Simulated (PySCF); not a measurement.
## Run report: CuF, energy and gradient calculation

System: CuF.
Method: PBE/def2-TZVP, RKS (PySCF 2.14.0).

The geometry comes from this level: PBE0-D4/def2-TZVP. Figures and captions count atoms from 1; the log counts them from 0 in places.

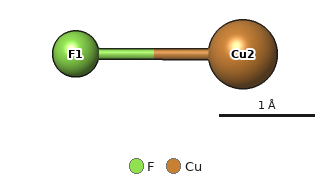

Figure 1. The input geometry (ball-and-stick view, seen on its broad side; atoms are numbered from 1 in the order of the input). Sticks mark near contacts. Bond lengths as drawn: Cu–F 1.76 Å.

### Input (job.py)
```python
import pyscf.grad
from pyscf import gto, dft

mol = gto.Mole()
mol.atom = '''
F        0.751010      -0.268940       0.377080
Cu      -0.751010       0.268940      -0.377080
'''
mol.max_memory = 1860
mol.basis = 'def2-tzvp'
mol.verbose = 3
mol.build()

mf = dft.RKS(mol)
mf.xc = 'pbe'
mf.grids.level = 5
mf.conv_tol = 1e-10
mf.kernel()
if not mf.converged:
    mf = mf.newton().run(mf.mo_coeff, mf.mo_occ)

etot = mf.e_tot
print('Final energy', etot)
grad = mf.Gradients().kernel()
mf.analyze()
```

Launch command:
```bash
OMP_NUM_THREADS=1 python job.py
```

### Log
```
converged SCF energy = -1740.0692319507
Final energy -1740.0692319507025
--------------- RKS gradients ---------------
         x                y                z
0 F     0.0008248584    -0.0003029906     0.0003931411
1 Cu    -0.0008451482     0.0003027383    -0.0004241671
----------------------------------------------
**** MO energy ****
MO #1   energy= -321.528157836345  occ= 2
MO #2   energy= -38.2991917235719  occ= 2
MO #3   energy= -33.5909388971467  occ= 2
MO #4   energy= -33.5895279949651  occ= 2
MO #5   energy= -33.5895279929839  occ= 2
MO #6   energy= -24.1650035834078  occ= 2
MO #7   energy= -4.13264826674757  occ= 2
MO #8   energy= -2.67298505403496  occ= 2
MO #9   energy= -2.66505589709889  occ= 2
MO #10  energy= -2.66505589486273  occ= 2
MO #11  energy= -0.964256557721328 occ= 2
MO #12  energy= -0.339804851004048 occ= 2
MO #13  energy= -0.292929158271921 occ= 2
MO #14  energy= -0.292929038819894 occ= 2
MO #15  energy= -0.236488006890901 occ= 2
MO #16  energy= -0.236488004725568 occ= 2
MO #17  energy= -0.218426092814459 occ= 2
MO #18  energy= -0.217601590496605 occ= 2
MO #19  energy= -0.217601534110535 occ= 2
MO #20  energy= -0.14689854935564  occ= 0
MO #21  energy= 0.048336288258291  occ= 0
MO #22  energy= 0.0483362954262653 occ= 0
MO #23  energy= 0.0739204253014933 occ= 0
MO #24  energy= 0.124043931277601  occ= 0
MO #25  energy= 0.161845665005691  occ= 0
MO #26  energy= 0.16184566550217   occ= 0
MO #27  energy= 0.187338210417937  occ= 0
MO #28  energy= 0.187338220495479  occ= 0
MO #29  energy= 0.25850693353614   occ= 0
MO #30  energy= 0.582624604214089  occ= 0
MO #31  energy= 0.676355746639727  occ= 0
MO #32  energy= 0.676355803070955  occ= 0
MO #33  energy= 0.816200471350304  occ= 0
MO #34  energy= 0.816200475815003  occ= 0
MO #35  energy= 0.823794672609153  occ= 0
MO #36  energy= 0.823794674069234  occ= 0
MO #37  energy= 0.920182896342091  occ= 0
MO #38  energy= 1.06626819776189   occ= 0
MO #39  energy= 1.68815367745228   occ= 0
MO #40  energy= 1.95750071660761   occ= 0
MO #41  energy= 1.95750072283929   occ= 0
MO #42  energy= 1.96733774710113   occ= 0
MO #43  energy= 1.96733814731048   occ= 0
MO #44  energy= 2.08399703428456   occ= 0
MO #45  energy= 2.08399704135667   occ= 0
MO #46  energy= 2.46540968958369   occ= 0
MO #47  energy= 2.87016891663955   occ= 0
MO #48  energy= 3.13114464002339   occ= 0
MO #49  energy= 3.19640499338351   occ= 0
MO #50  energy= 3.19640565379033   occ= 0
MO #51  energy= 3.5121748549891    occ= 0
MO #52  energy= 3.51217486007791   occ= 0
MO #53  energy= 3.52872356665283   occ= 0
MO #54  energy= 3.52872358278934   occ= 0
MO #55  energy= 3.62798013945818   occ= 0
MO #56  energy= 3.90636525045637   occ= 0
MO #57  energy= 5.61509376936713   occ= 0
MO #58  energy= 5.61509378081434   occ= 0
MO #59  energy= 5.61550127751158   occ= 0
MO #60  energy= 5.61550130247961   occ= 0
MO #61  energy= 5.62080536708188   occ= 0
MO #62  energy= 5.6208054019951    occ= 0
MO #63  energy= 5.6863061097666    occ= 0
MO #64  energy= 6.80714039078403   occ= 0
MO #65  energy= 6.80714138762684   occ= 0
MO #66  energy= 6.80740539707711   occ= 0
MO #67  energy= 6.80740760431938   occ= 0
MO #68  energy= 6.82207676913869   occ= 0
MO #69  energy= 6.82208048490121   occ= 0
MO #70  energy= 6.85456361737242   occ= 0
MO #71  energy= 8.18161153883371   occ= 0
MO #72  energy= 8.18161622035941   occ= 0
MO #73  energy= 8.25709135689297   occ= 0
MO #74  energy= 8.25709345299158   occ= 0
MO #75  energy= 8.49509650358128   occ= 0
MO #76  energy= 56.277178738546    occ= 0
 ** Mulliken atomic charges  **
charge of    0F =     -0.63545
charge of    1Cu =      0.63545
Dipole moment(X, Y, Z, Debye): -3.99662,  1.43121, -2.00669
```

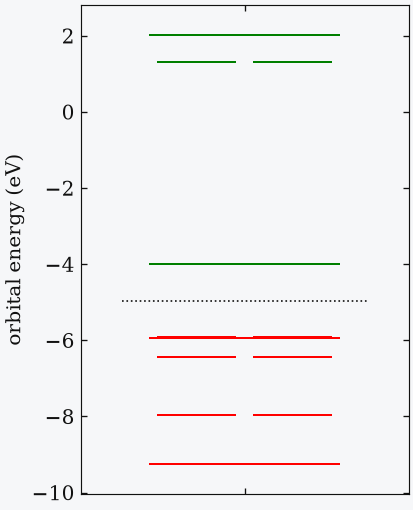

Figure 2. Orbital energies near the frontier; the dotted line parts filled from empty levels, and levels within 0.02 eV of each other stand side by side. Highest filled −5.92 eV, lowest empty −4.00 eV, 1.92 eV apart.

### Results in brief

| quantity | value |
| --- | --- |
| outcome | converged |
| total energy | −1740.069232 hartree |
| basis functions | 76 |
| largest force | 0.051 eV/Å |
| HOMO | −5.92 eV |
| LUMO | −4.00 eV |
| dipole moment | 4.70 D |
| hardware | 1 thread of Arm Neoverse V1, 24 GiB of memory available, shared host |
| wall time | 11 s |
| peak memory | 0.75 GiB |
